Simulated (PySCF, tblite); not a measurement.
# SiPH₄−: changes of charge

Wanted: changes of charge for SiPH₄− (`[SiH2-]P`).

Programs: tblite 0.8.0 and PySCF 2.14.0, with routines of our own; each step states its level. All values are computed. Atoms count from 0.

## (1) The system as given

6 atoms, charge -1, multiplicity 1; geometry from: start built from the parent or by distance geometry.

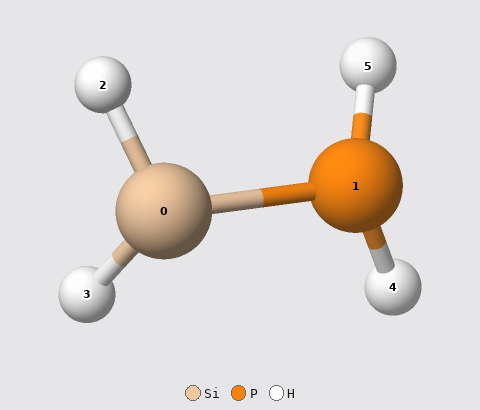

The starting geometry (silicon light orange, phosphorus orange, hydrogen white).

## (2) Relaxing the molecule with GFN2-xTB

Job settings and geometry (Å):

```
{"job": {"kind": "relax", "xc": "GFN2-xTB", "basis": "xTB"}, "charge": -1, "multiplicity": 1}
Si    -1.082400    -0.123900     0.457700
P      1.079500     0.081200     0.421800
H     -1.639800     1.149900    -0.037700
H     -1.565500    -1.180000    -0.432900
H      1.731900    -1.118600    -0.045500
H      1.482500     1.195300    -0.406700
```

Run with:

```sh
$ OMP_NUM_THREADS=1 python redox_run.py task.json out
```

This one command runs all jobs of the session in turn.

The log of the run:

```text
step      E/eV     max force
  0    -174.33228    1.782
  1    -174.44754    1.448
  2    -174.84389    1.656
  3    -174.89231    1.053
  4    -174.95576    0.470
  5    -174.97220    0.515
  6    -175.00041    0.457
  7    -175.01184    0.411
  8    -175.02364    0.450
  9    -175.03994    0.676
 10    -175.07277    0.797
 11    -175.09436    0.754
 12    -175.11751    0.538
 13    -175.12902    0.277
 14    -175.13364    0.281
 15    -175.14021    0.308
 16    -175.14659    0.282
 17    -175.15292    0.290
 18    -175.15857    0.242
 19    -175.16303    0.195
 20    -175.16669    0.204
 21    -175.17154    0.291
 22    -175.17897    0.428
 23    -175.18810    0.441
 24    -175.19691    0.287
 25    -175.20288    0.215
 26    -175.20542    0.228
 27    -175.20863    0.230
 28    -175.21549    0.255
 29    -175.22613    0.296
 30    -175.23355    0.193
 31    -175.23662    0.201
 32    -175.23809    0.131
 33    -175.23915    0.115
 34    -175.24082    0.084
 35    -175.24211    0.093
 36    -175.24378    0.072
 37    -175.24446    0.074
 38    -175.24476    0.056
 39    -175.24488    0.030
 40    -175.24494    0.030
 41    -175.24500    0.032
 42    -175.24507    0.037
 43    -175.24520    0.054
 44    -175.24547    0.071
 45    -175.24603    0.107
 46    -175.24706    0.135
 47    -175.24851    0.141
 48    -175.25023    0.122
 49    -175.25179    0.061
 50    -175.24299    0.536
 51    -175.25273    0.072
 52    -175.25350    0.084
 53    -175.24649    0.489
 54    -175.25528    0.072
 55    -175.25692    0.078
 56    -175.24254    0.338
 57    -175.25670    0.130
 58    -175.25997    0.251
 59    -175.26253    0.390
 60    -175.27021    0.307
 61    -175.28523    0.328
 62    -175.29230    0.767
 63    -175.27429    1.112
 64    -175.31703    0.317
 65    -175.32492    0.480
 66    -175.33336    0.190
 67    -175.34320    0.231
 68    -175.35133    0.262
 69    -175.35319    0.266
 70    -175.35694    0.121
 71    -175.35782    0.099
 72    -175.35848    0.052
 73    -175.35871    0.053
 74    -175.35885    0.031
 75    -175.35891    0.019
 76    -175.35901    0.017
 77    -175.35905    0.008
```

Relaxation path: (not every step is listed) (the energy doesn't fall at every step)

```tsv
step	energy from step 0 (eV)	largest force (eV/Å)
0	0.0000	1.7819
1	-0.1153	1.4482
2	-0.5116	1.6557
3	-0.5600	1.0529
4	-0.6235	0.4701
5	-0.6399	0.5149
6	-0.6681	0.4569
7	-0.6796	0.4109
8	-0.6914	0.4505
14	-0.8014	0.2813
20	-0.8344	0.2042
26	-0.8731	0.2275
32	-0.9058	0.1307
38	-0.9125	0.0563
44	-0.9132	0.0711
50	-0.9107	0.5364
56	-0.9103	0.3382
62	-0.9600	0.7670
68	-1.0190	0.2617
72	-1.0262	0.0523
73	-1.0264	0.0532
74	-1.0266	0.0307
75	-1.0266	0.0194
76	-1.0267	0.0173
77	-1.0268	0.0079
```

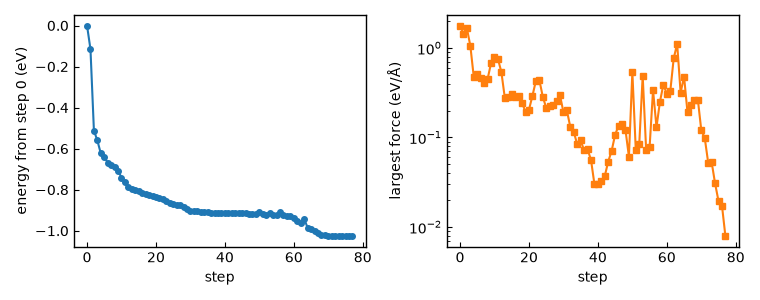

Energy and force, step by step.

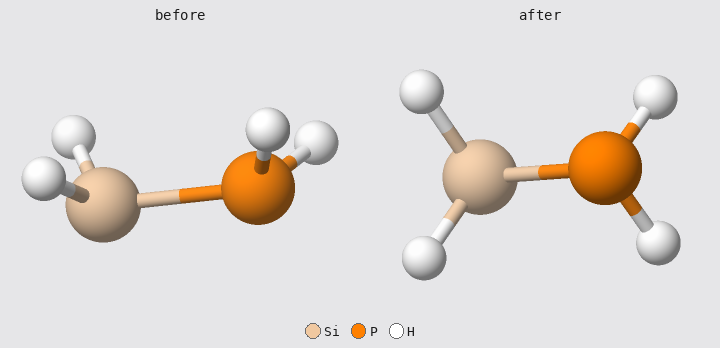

The geometry before (left) and after (right).

Close pairs (by a distance rule), those that changed most:

```tsv
bond	before (Å)	after (Å)	change (Å)
P1–H5	1.446	1.375	-0.070
P1–H4	1.443	1.376	-0.068
Si0–P1	2.172	2.226	+0.054
Si0–H3	1.464	1.503	+0.040
Si0–H2	1.476	1.503	+0.027
```

The next job starts from the end point, and lists it.

## (3) Harmonic vibrations with GFN2-xTB

Job settings and geometry (Å):

```
{"job": {"kind": "ir", "xc": "GFN2-xTB", "basis": "xTB"}, "charge": -1, "multiplicity": 1}
Si    -0.924580    -0.571615     0.005213
P      0.978716     0.582149    -0.013858
H     -1.654650     0.317378     0.972378
H     -1.498507     0.028506    -1.247718
H      1.488953    -0.052215     1.095091
H      1.616314    -0.300222    -0.854256
```

The log of the run:

```text
mode    cm-1     km/mol
  1     142.7      0.71
  2     476.3      7.61
  3     559.3      2.05
  4     632.7    129.58
  5     761.6     94.64
  6     763.3     23.55
  7     914.7    241.70
  8    1189.1     29.22
  9    1846.6    847.92
 10    1850.8    318.37
 11    2268.7    285.91
 12    2405.5    292.37
ZPE 82.610  H(298)-E 96.401  G(298)-E 14.271 kJ/mol  S 275.47 J/(mol K)
```

The strongest bands and the atoms that carry them (share of the mass-weighted mode):

```tsv
cm⁻¹	km/mol	atoms
633	129.6	H2 27 %, H3 27 %, H4 16 %, H5 16 %
762	94.6	H5 44 %, H2 19 %, H4 18 %
915	241.7	H3 48 %, H2 48 %
1189	29.2	H4 48 %, H5 48 %
1847	847.9	H3 65 %, H2 31 %
1851	318.4	H2 66 %, H3 31 %
2269	285.9	H4 49 %, H5 47 %
2406	292.4	H5 50 %, H4 47 %
```

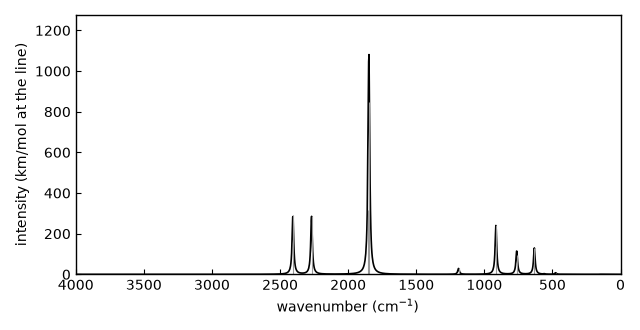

The infrared spectrum from these modes, unscaled. Lines are broadened to a width of 14 cm⁻¹ (Lorentzian).

## (4) Geometry optimisation at PBE0-D3(BJ)/ma-def2-SVP

The job, as its differences from that of step 3:

```diff
@@ -1,2 +1,2 @@
-{"job": {"kind": "ir", "xc": "GFN2-xTB", "basis": "xTB"}, "charge": -1, "multiplicity": 1}
+{"job": {"xc": "PBE0", "basis": "ma-def2-SVP", "d3": "d3bj", "grid": 1, "kind": "geom"}, "charge": -1, "multiplicity": 1}
 Si    -0.924580    -0.571615     0.005213
```

The log of the run:

```text
step   0  E = -632.79463968  max force = 0.040114
step   1  E = -632.80327612  max force = 0.009746
step   2  E = -632.80389083  max force = 0.002337
step   3  E = -632.80394894  max force = 0.000385
step   4  E = -632.80395318  max force = 0.000240
optimisation converged
```

Run time: 4.4 s. Hardware: 1 thread of Arm Neoverse V1, shared host.

Along the way:

```tsv
step	energy from step 0 (eV)	largest force component (eV/Å)
0	0.0000	2.0627
1	-0.2350	0.5012
2	-0.2517	0.1202
3	-0.2533	0.0198
4	-0.2534	0.0123
```

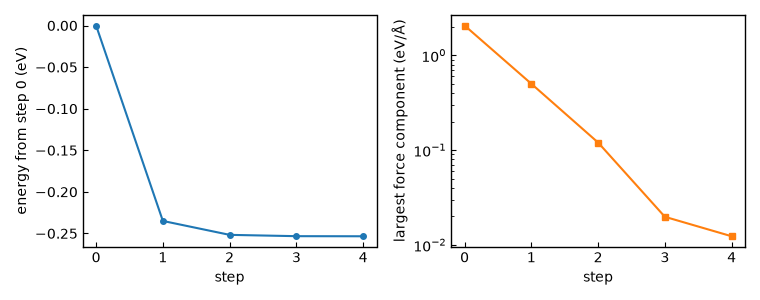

Energy and largest force along the relaxation.

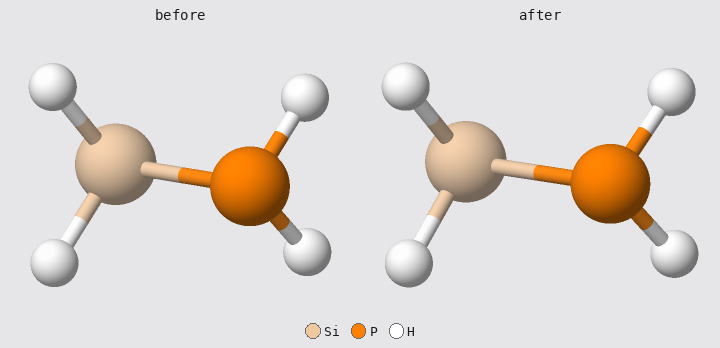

The geometry before (left) and after (right).

Distances of close pairs at the start and the end, largest changes first:

```tsv
bond	before (Å)	after (Å)	change (Å)
Si0–P1	2.226	2.381	+0.155
P1–H5	1.375	1.436	+0.060
P1–H4	1.376	1.436	+0.060
Si0–H2	1.503	1.550	+0.047
Si0–H3	1.503	1.550	+0.047
```

The final coordinates are the input of the step that follows.

```tsv
at the end point	value
point group (found at 0.08 Å tolerance)	Cs
rotational constants (GHz, main isotopes)	58.877, 5.350, 5.304
```

## (5) Harmonic vibrations (SiPH₄−): PBE0-D3(BJ)/ma-def2-SVP

Job settings and geometry (Å):

```
{"job": {"xc": "PBE0", "basis": "ma-def2-SVP", "d3": "d3bj", "grid": 2, "kind": "hessian"}, "charge": -1, "multiplicity": 1}
Si    -1.047036    -0.653343     0.013824
P      0.999939     0.562497    -0.018555
H     -1.699014     0.370759     0.977203
H     -1.561466     0.078557    -1.251753
H      1.593920    -0.043074     1.139816
H      1.721762    -0.309250    -0.901940
```

The log of the run:

```text
coarse grid: 5728 points
cycle   1  E = -632.7051605835  dE = -2.924e-01  |g| = 2.057e-01  |ddm| = 2.068e+00
cycle   2  E = -632.7154296537  dE = -1.027e-02  |g| = 1.960e-01  |ddm| = 1.089e+00
cycle   3  E = -632.7317896082  dE = -1.636e-02  |g| = 1.473e-02  |ddm| = 4.360e-01
cycle   4  E = -632.7318710516  dE = -8.144e-05  |g| = 5.398e-03  |ddm| = 3.628e-02
cycle   5  E = -632.7318842502  dE = -1.320e-05  |g| = 9.551e-04  |ddm| = 1.388e-02
cycle   6  E = -632.7318847257  dE = -4.755e-07  |g| = 3.544e-04  |ddm| = 4.283e-03
final grid: 45344 points
cycle   7  E = -632.8039590409  dE = -3.694e-06  |g| = 2.065e-03  |ddm| = 1.811e-02
cycle   8  E = -632.8039587115  dE =  3.294e-07  |g| = 2.232e-03  |ddm| = 7.002e-03
cycle   9  E = -632.8039606548  dE = -1.943e-06  |g| = 9.902e-05  |ddm| = 3.817e-03
cycle  10  E = -632.8039606595  dE = -4.734e-09  |g| = 1.973e-05  |ddm| = 2.610e-04
cycle  11  E = -632.8039606597  dE = -1.536e-10  |g| = 8.504e-06  |ddm| = 5.789e-05
cycle  12  E = -632.8039606597  dE = -3.479e-11  |g| = 9.729e-07  |ddm| = 2.037e-05
converged SCF energy = -632.8039606597

mode    cm-1
  1      50.5
  2     363.7
  3     514.6
  4     533.5
  5     756.7
  6     800.2
  7     930.7
  8    1079.4
  9    1926.7
 10    1928.3
 11    2342.8
 12    2357.0
ZPE 81.251  H(298)-E 96.001  G(298)-E 11.526 kJ/mol  S 283.33 J/(mol K)
```

It took 17 s on 1 thread of Arm Neoverse V1, shared host; peak memory 0.82 GiB.

Zero-point energy 81.25 kJ/mol (xTB gave 82.61).

## (6) Single point (SiPH₄−): PBE0-D3(BJ)/ma-def2-TZVP

Geometry: PBE0-D3(BJ)/ma-def2-SVP.

Job settings and geometry (Å):

```
{"job": {"kind": "sp", "xc": "PBE0", "basis": "ma-def2-TZVP", "d3": "d3bj", "grid": 2}, "charge": -1, "multiplicity": 1}
Si    -1.047036    -0.653343     0.013824
P      0.999939     0.562497    -0.018555
H     -1.699014     0.370759     0.977203
H     -1.561466     0.078557    -1.251753
H      1.593920    -0.043074     1.139816
H      1.721762    -0.309250    -0.901940
```

The log of the run:

```text
coarse grid: 5728 points
cycle   1  E = -632.9900478874  dE = -2.877e-01  |g| = 2.356e-01  |ddm| = 1.625e+00
cycle   2  E = -632.9985075513  dE = -8.460e-03  |g| = 2.314e-01  |ddm| = 1.033e+00
cycle   3  E = -633.0206509516  dE = -2.214e-02  |g| = 3.429e-02  |ddm| = 4.503e-01
cycle   4  E = -633.0208557466  dE = -2.048e-04  |g| = 5.128e-03  |ddm| = 3.121e-02
cycle   5  E = -633.0208654628  dE = -9.716e-06  |g| = 2.132e-03  |ddm| = 1.306e-02
final grid: 45344 points
cycle   6  E = -633.0202585671  dE = -8.619e-06  |g| = 3.519e-03  |ddm| = 1.749e-02
cycle   7  E = -633.0202587661  dE = -1.990e-07  |g| = 3.023e-03  |ddm| = 6.328e-03
cycle   8  E = -633.0202611330  dE = -2.367e-06  |g| = 4.188e-04  |ddm| = 3.366e-03
cycle   9  E = -633.0202612013  dE = -6.830e-08  |g| = 4.393e-05  |ddm| = 6.156e-04
cycle  10  E = -633.0202612019  dE = -6.012e-10  |g| = 1.806e-05  |ddm| = 9.529e-05
converged SCF energy = -633.0202612019
```

Run time: 1.2 s. Hardware: 1 thread of Arm Neoverse V1, shared host.

## (7) Single point (SiPH4 radical): PBE0-D3(BJ)/ma-def2-TZVP

Geometry: PBE0-D3(BJ)/ma-def2-SVP, that of another charge or spin state.

Job settings and geometry (Å):

```
{"job": {"kind": "sp", "xc": "PBE0", "basis": "ma-def2-TZVP", "d3": "d3bj", "grid": 2}, "charge": 0, "multiplicity": 2}
Si    -1.047036    -0.653343     0.013824
P      0.999939     0.562497    -0.018555
H     -1.699014     0.370759     0.977203
H     -1.561466     0.078557    -1.251753
H      1.593920    -0.043074     1.139816
H      1.721762    -0.309250    -0.901940
```

The log of the run:

```text
final grid: 45344 points
cycle   1  E = -632.9258740149  dE = -1.035e-02  |g| = 1.600e-01  |ddm| = 5.435e-01
cycle   2  E = -632.9181378555  dE =  7.736e-03  |g| = 1.910e-01  |ddm| = 4.453e-01
cycle   3  E = -632.9460736940  dE = -2.794e-02  |g| = 2.540e-02  |ddm| = 2.390e-01
cycle   4  E = -632.9464466335  dE = -3.729e-04  |g| = 7.006e-03  |ddm| = 3.424e-02
cycle   5  E = -632.9464916655  dE = -4.503e-05  |g| = 2.070e-03  |ddm| = 1.119e-02
cycle   6  E = -632.9464974752  dE = -5.810e-06  |g| = 7.308e-04  |ddm| = 3.983e-03
cycle   7  E = -632.9464982718  dE = -7.966e-07  |g| = 2.147e-04  |ddm| = 1.727e-03
cycle   8  E = -632.9464983402  dE = -6.845e-08  |g| = 6.036e-05  |ddm| = 4.959e-04
cycle   9  E = -632.9464983449  dE = -4.673e-09  |g| = 2.535e-05  |ddm| = 1.191e-04
converged SCF energy = -632.9464983449
```

Run time: 2.3 s. Hardware: 1 thread of Arm Neoverse V1, shared host.

## (8) Optimising the geometry with GFN2-xTB

This step treats SiPH₄ radical, labelled `[SiH2]P` (the label fixes atoms and charge, not where charge and spin sit).

Job settings and geometry (Å):

```
{"job": {"kind": "relax", "xc": "GFN2-xTB", "basis": "xTB"}, "charge": 0, "multiplicity": 2}
Si    -1.030800    -0.659500     0.008500
P      0.989200     0.571200    -0.041600
H     -1.681600     0.363100     0.980400
H     -1.564000     0.093200    -1.272400
H      1.590700    -0.046900     1.151200
H      1.710800    -0.311000    -0.910700
```

The log of the run:

```text
step      E/eV     max force
  0    -168.79090    3.012
  1    -169.01859    2.399
  2    -169.24245    1.099
  3    -169.27482    0.468
  4    -169.29255    0.411
  5    -169.33669    0.886
  6    -169.36120    0.887
  7    -169.38802    0.487
  8    -169.39645    0.152
  9    -169.39773    0.105
 10    -169.39880    0.168
 11    -169.40064    0.209
 12    -169.40183    0.147
 13    -169.40233    0.048
 14    -169.40242    0.023
 15    -169.40244    0.012
 16    -169.40245    0.009
```

Hardware: 1 thread of Arm Neoverse V1, shared host.

Along the way:

```tsv
step	energy from step 0 (eV)	largest force (eV/Å)
0	0.0000	3.0120
1	-0.2277	2.3990
2	-0.4515	1.0988
3	-0.4839	0.4682
4	-0.5017	0.4106
5	-0.5458	0.8864
6	-0.5703	0.8873
7	-0.5971	0.4866
8	-0.6055	0.1523
9	-0.6068	0.1046
10	-0.6079	0.1678
11	-0.6097	0.2086
12	-0.6109	0.1475
13	-0.6114	0.0484
14	-0.6115	0.0234
15	-0.6115	0.0124
16	-0.6115	0.0093
```

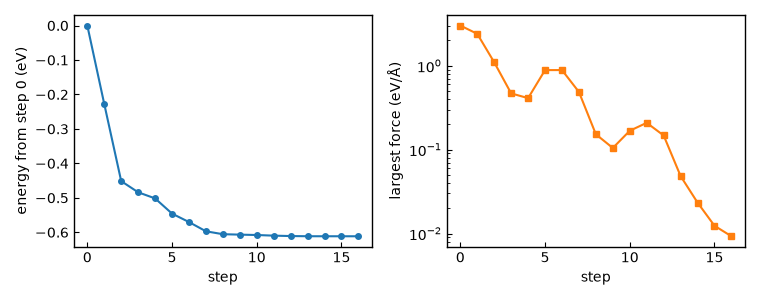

Energy and largest force along the relaxation.

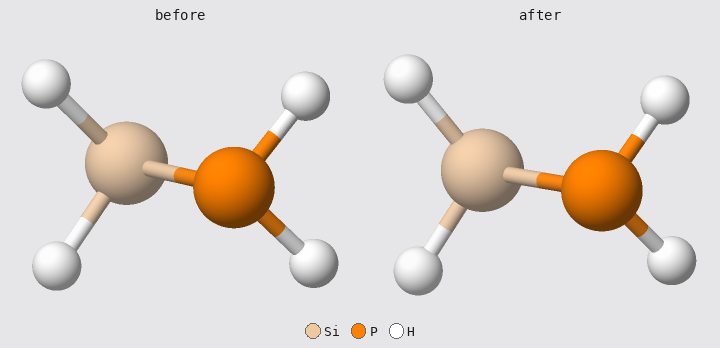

Before and after, at one scale.

Close pairs (by a distance rule), those that changed most:

```tsv
bond	before (Å)	after (Å)	change (Å)
Si0–P1	2.366	2.220	-0.146
Si0–H3	1.578	1.467	-0.112
P1–H4	1.472	1.384	-0.088
Si0–H2	1.554	1.467	-0.087
P1–H5	1.433	1.384	-0.049
```

The next job starts from the end point, and lists it.

## (9) Infrared spectrum with GFN2-xTB

Job settings and geometry (Å):

```
{"job": {"kind": "ir", "xc": "GFN2-xTB", "basis": "xTB"}, "charge": 0, "multiplicity": 2}
Si    -0.941214    -0.329099    -0.032368
P      1.085546     0.577282    -0.025425
H     -1.741625     0.238943     1.057589
H     -1.604525    -0.051811    -1.310729
H      1.544328    -0.081142     1.102178
H      1.671841    -0.344046    -0.875799
```

The log of the run:

```text
mode    cm-1     km/mol
  1     107.6      4.53
  2     431.9     25.58
  3     480.6     18.13
  4     516.2     44.06
  5     707.3     36.13
  6     716.9      9.07
  7     760.1    277.08
  8    1135.4     12.04
  9    2209.4     70.98
 10    2225.7    426.62
 11    2297.4     94.55
 12    2380.6    151.80
ZPE 83.553  H(298)-E 98.142  G(298)-E 12.936 kJ/mol  S 285.78 J/(mol K)
```

Which atoms move in the most intense modes:

```tsv
cm⁻¹	km/mol	atoms
432	25.6	H2 43 %, H3 43 %
516	44.1	Si0 40 %, P1 17 %, H3 15 %, H2 15 %
707	36.1	H4 34 %, H5 32 %, H2 12 %, H3 12 %
760	277.1	H2 41 %, H3 41 %
2209	71.0	H2 50 %, H3 45 %
2226	426.6	H3 50 %, H2 45 %
2297	94.5	H5 48 %, H4 47 %
2381	151.8	H4 49 %, H5 48 %
```

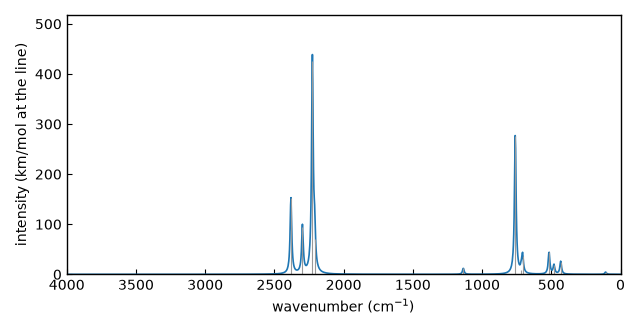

The infrared spectrum from these modes, unscaled. Lines are broadened to a width of 14 cm⁻¹ (Lorentzian).

## (10) Relaxing the molecule at PBE0-D3(BJ)/ma-def2-SVP

This step treats SiPH4 radical, labelled `[SiH2]P` (the label fixes atoms and charge, not where charge and spin sit).

The job, as its differences from that of step 9:

```diff
@@ -1,2 +1,2 @@
-{"job": {"kind": "ir", "xc": "GFN2-xTB", "basis": "xTB"}, "charge": 0, "multiplicity": 2}
+{"job": {"xc": "PBE0", "basis": "ma-def2-SVP", "d3": "d3bj", "grid": 1, "kind": "geom"}, "charge": 0, "multiplicity": 2}
 Si    -0.941214    -0.329099    -0.032368
```

The log of the run:

```text
step   0  E = -632.74498530  max force = 0.022388
step   1  E = -632.74762897  max force = 0.004571
step   2  E = -632.74772490  max force = 0.000789
step   3  E = -632.74772863  max force = 0.000127
optimisation converged
```

Wall time 5.4 s (1 thread of Arm Neoverse V1, shared host).

Relaxation path:

```tsv
step	energy from step 0 (eV)	largest force component (eV/Å)
0	0.0000	1.1512
1	-0.0719	0.2351
2	-0.0745	0.0406
3	-0.0746	0.0065
```

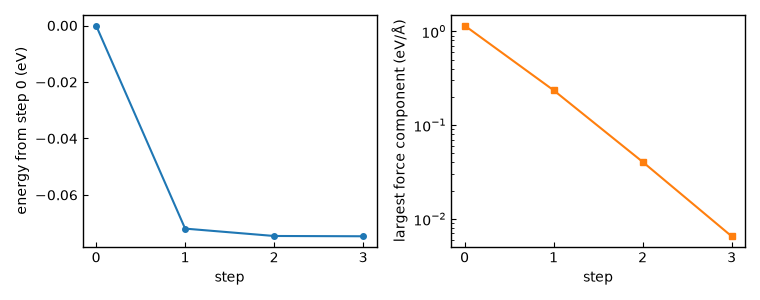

Energy and force, step by step.

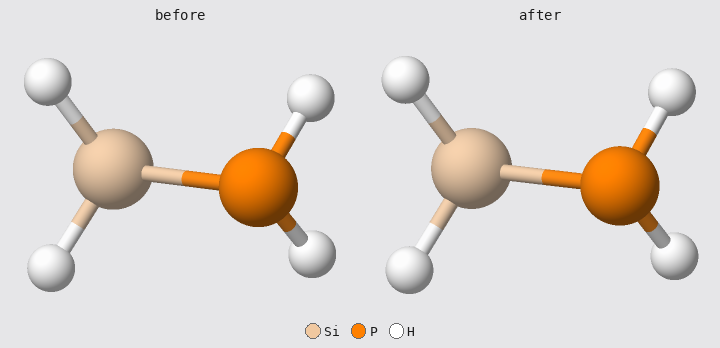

Before and after, at one scale.

Close pairs (by a distance rule), those that changed most:

```tsv
bond	before (Å)	after (Å)	change (Å)
P1–H4	1.384	1.427	+0.043
P1–H5	1.384	1.427	+0.043
Si0–P1	2.220	2.255	+0.035
Si0–H3	1.467	1.499	+0.032
Si0–H2	1.467	1.499	+0.032
```

The end geometry stands in the next job.

```tsv
at the end point	value
point group (found at 0.08 Å tolerance)	Cs
rotational constants (GHz, main isotopes)	64.549, 5.858, 5.685
dipole moment (D)	0.85
⟨S²⟩	0.753
```

(Continued in part 2 of 3.)
